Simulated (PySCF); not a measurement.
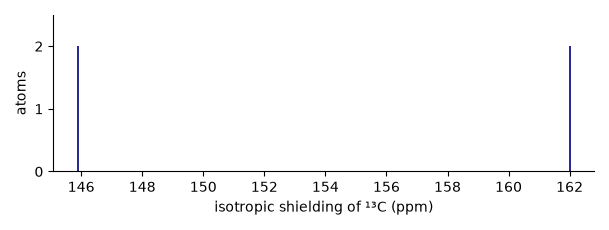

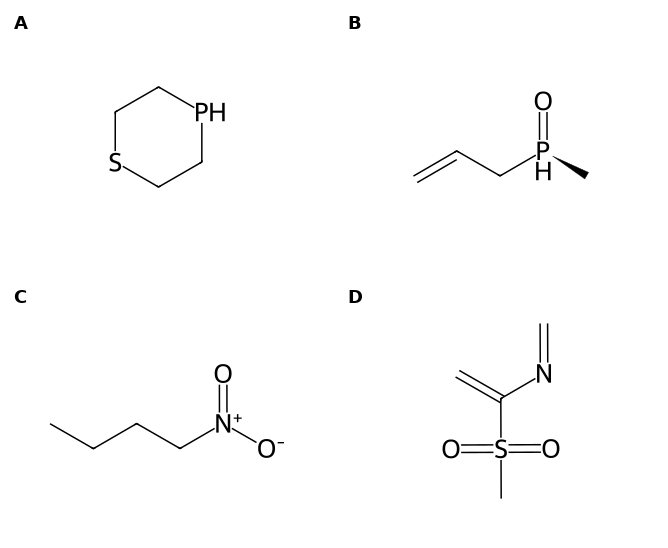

The sticks are computed shieldings of one of the molecules, for one fixed geometry (GFN2-xTB) without averaging over rotations. Low shielding means a high chemical shift. Method: GIAO PBE0/pcSseg-1 NMR shielding, non-relativistic, gas phase (PySCF 2.14.0).

Which molecule gives this pattern?

A, `C1CSCCP1`. Its 4 C atoms give lines at 145.9 (2 atoms), 162.0 (2 atoms) ppm.

The geometry is semi-empirical. Around P such bond lengths and angles can be off by a tenth of an ångström or more and by several degrees, and values that hang on the shape move with them.

Cost: 4 timed runs behind this (PBE0/pcSseg-1 NMR shielding; inputs of 15 to 16 atoms) took 18 to 43 s of wall time each, on one thread (processor not recorded).
